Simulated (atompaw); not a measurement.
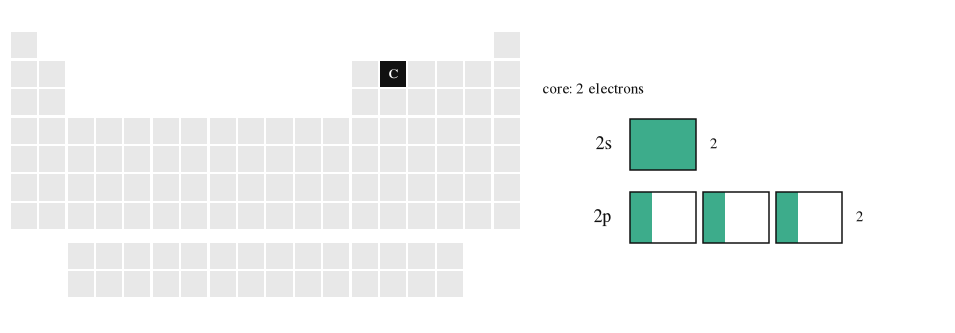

Left, the place of carbon in the periodic table; right, the valence shells of the reference configuration: a box for each of the 2l + 1 orbitals, shaded by the share of the shell that is filled, with the electron count at the right.

## C: pseudopotential generation

System: carbon (C, Z = 6), core [He], reference valence 2s2 2p2, valence charge 4.
Method: PAW (atompaw) potential, PBE, non-relativistic, made with atompaw 4.2.0.5.

### Input file
```
C 6
GGA-PBE loggrid 1500 logderivrange -3 5 201
2 2 0 0 0 0
2 1 2
0 0 0
c
v
v
2
2.70 1.28 1.85 1.90
y
0.85
n
y
0.9
n
y
0.4
n
custom polynom vanderbiltortho sinc
bessel
1.35
1.35
2.70
2.70
2.70
```

The lines that ask for output files, and the closing END, are left off the end of the input.

Hardware: 1 CPU thread, shared host.

Run as:
```bash
atompaw < C.input > C.log
```

### The program's output
```
 Completed calculations for C (AE)

 Exchange-correlation type: GGA, Perdew-Burke-Ernzerhof

 Radial integration grid is logarithmic
 r0 =   1.2320561E-03 h =   7.3923368E-03   n =      1500 rmax =   8.0000000E+01

 Non-relativistic calculation

 AEatom converged in  28 iterations
   nz     =   6.00
   delta  =       4.707516301602E-18

 All Electron Orbital energies:
  n  l      occupancy      energy
  1  0      2.0000000E+00 -2.0084082E+01
  2  0      2.0000000E+00 -1.0098016E+00
  2  1      2.0000000E+00 -3.8870620E-01

 Total energy
   Total                    :      -75.49641756130870

 ---
 Completed calculations for C (SC)

 Exchange-correlation type: GGA, Perdew-Burke-Ernzerhof

 Radial integration grid is logarithmic
 r0 =   1.2320561E-03 h =   7.3923368E-03   n =      1500 rmax =   8.0000000E+01

 Non-relativistic calculation

 SCatom converged in   1 iterations
   nz     =   6.00
   delta  =       3.502445163941E-18

 Valence Electron Orbital energies:
  n  l      occupancy      energy
   2  0      2.0000000E+00 -1.0098016E+00
   2  1      2.0000000E+00 -3.8870620E-01

 Total energy
   Total                    :      -75.49641756111662
   Valence                  :      -17.75735836341946

 PAW parameters:
       lmax =            2
         rc =    2.7071509336676107
        irc =         1042
   rc_shape =    1.2824412722856298
    rc_vloc =    1.8564743215561521
    rc_core =    1.9122256902262804
   Vloc: truncated form - Vps(r)=A.sin(qr)/r for r<rc
   Projector type: polynomial pseudization + Vanderbilt ortho.
   Sinc^2 compensation charge shape zeroed at   1.2824E+00

 Number of basis functions     5
 No.   n  nodes  l      Energy         Cp coeff         Occ
  1    2    1    0   -0.1009802E+01  0.5219690E+01  0.2000000E+01
  2  999    2    0    0.8500000E+00  0.3296291E+02  0.0000000E+00
  3    2    0    1   -0.3887062E+00 -0.1098181E+03  0.2000000E+01
  4  999    1    1    0.9000000E+00 -0.1945103E+03  0.0000000E+00
  5  999    0    2    0.4000000E+00 -0.3242820E+02  0.0000000E+00

 Eigenvalues of overlap operator (in the basis of projectors):
    1        6.81195988E-01
    2        2.37118465E+00
    3        3.28858047E+00
    4        9.66521529E+01
    5        2.46133571E+02

 Orbital leakage outside PAW augmentation regions
   orb  is_core?  %out_of_sphere
   1 0    T           0.00
   2 0    F           7.23
   2 1    F          16.03

 Summary of PAW energies
   Total valence energy     :    -17.75735830447267
   Smooth energy            :      9.46424806889296
   One center               :    -27.22160637336564
   Smooth kinetic           :      3.34383676509990
   Vloc energy              :      2.19322503744645
   Smooth exch-corr         :     -2.14876910158239
   One-center xc            :     -8.00121573088906
```

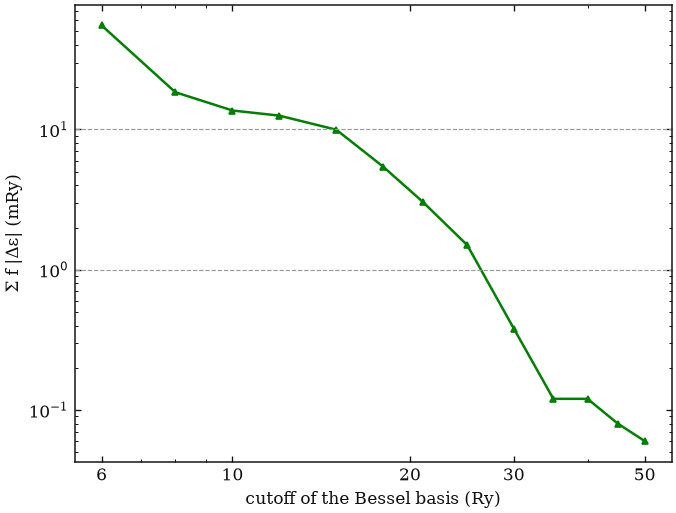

The pseudo-atom Hamiltonian at the reference potential is diagonalised in spherical Bessel functions (20 bohr box) up to the cutoff. Curve: occupation-weighted sum of the valence levels' distances from their values at 400 Ry.

- Cutoffs for 10 and 1 mRy in the occupation-weighted sum of levels: 15 Ry and 30 Ry, on the ladder of cutoffs that was run.
- Error at 25 Ry: about 1.5 mRy.

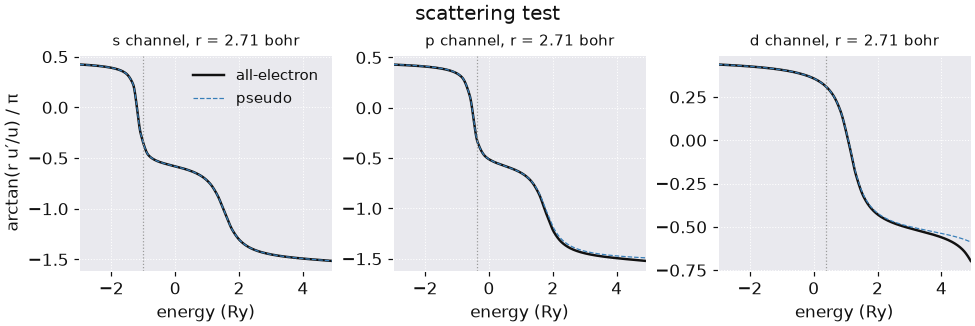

Unwrapped phase arctan(r u′/u) in units of π against energy, all-electron (solid) and pseudo (dashed); the pseudo phase is matched to the all-electron one at the reference energy. Here u = r R(r). The dotted line marks the reference energy of the channel.

- Range over which the phases agree within 0.05 rad: s: over the whole range drawn; p: up to about 1.6 Ry; d: up to about 3.6 Ry.
- First channel to depart above its reference energy: the p channel: its phase error passes 0.05 rad 2.0 Ry above its reference energy, against 3.2 Ry for d.
- Ghost states: the plot shows none: the two phases stay within 0.35 rad of each other in all channels drawn. The separate test gives: no ghost state below the valence levels in the s, p, d, f channels.

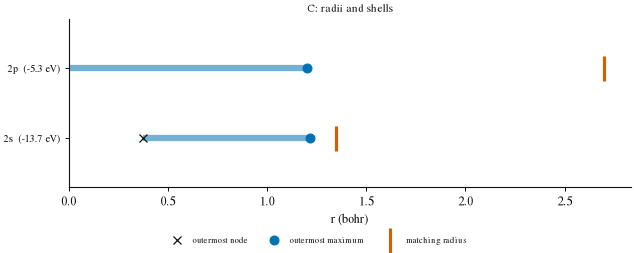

Outer shells of the all-electron reference atom: each bar runs from the outermost node (or the nucleus) to the outermost maximum of u(r); the tick is the radius chosen for the pseudo-wave. Shells without a tick have no pseudo-wave of their own. Levels, nodes and maxima are from ld1.x, non-relativistic.

- Radii against the shells: 2s: 1.35 bohr, outside the maximum; 2p: 2.70 bohr, outside the maximum.

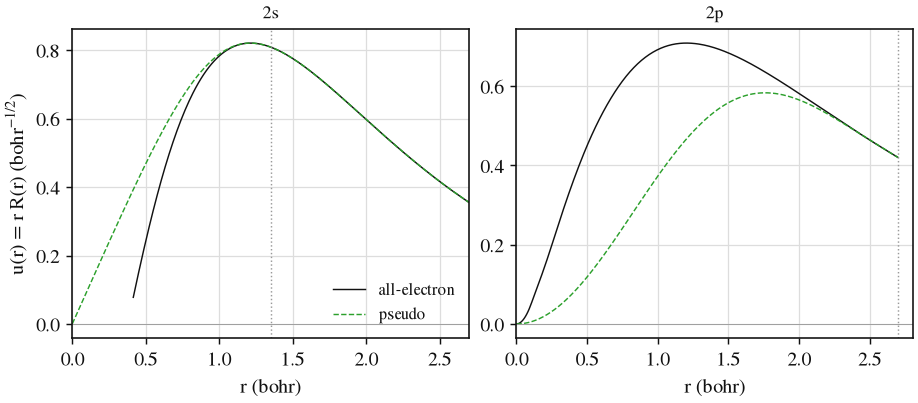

Pseudo-waves (dashed) against the all-electron radial functions (solid). Dotted lines mark the matching radii. The innermost oscillations of some all-electron curves aren't drawn. Pseudo-waves: 2s has no node; 2p has no node.

### Summary

- outcome: generated
- cutoffs needed: 15 Ry and 30 Ry (the cutoffs, on a coarse ladder, from which the occupation-weighted sum of valence levels, in a spherical-Bessel basis at the reference potential, stays within 10 and 1 mRy of its value at 400 Ry); ghost states and empty shells don't enter this sum
- ghost test: no ghost state below the valence levels in the s, p, d, f channels (spherical-Bessel basis up to 400 Ry, 20 bohr box)
- lowest eigenvalue of the overlap operator S in a Bessel basis (separate test): 0.36 (s channel)
- overlap eigenvalues printed by atompaw (projector basis): 0.681, 2.37, 3.29, 96.7, 246
- share of each valence orbital outside the PAW sphere: 2s 7 %, 2p 16 %
- range over which the phases arctan(r u′/u) at the test radius agree within 0.05 rad (a looser test near the poles than one of phase shifts): s: over the whole range computed; p: up to about 1.6 Ry; d: up to about 3.6 Ry
- valence energy, all-electron and PAW: −17.7574 and −17.7574 Ry

Cost: the atompaw run behind this took 0.4 s of wall time on one thread (processor not recorded).
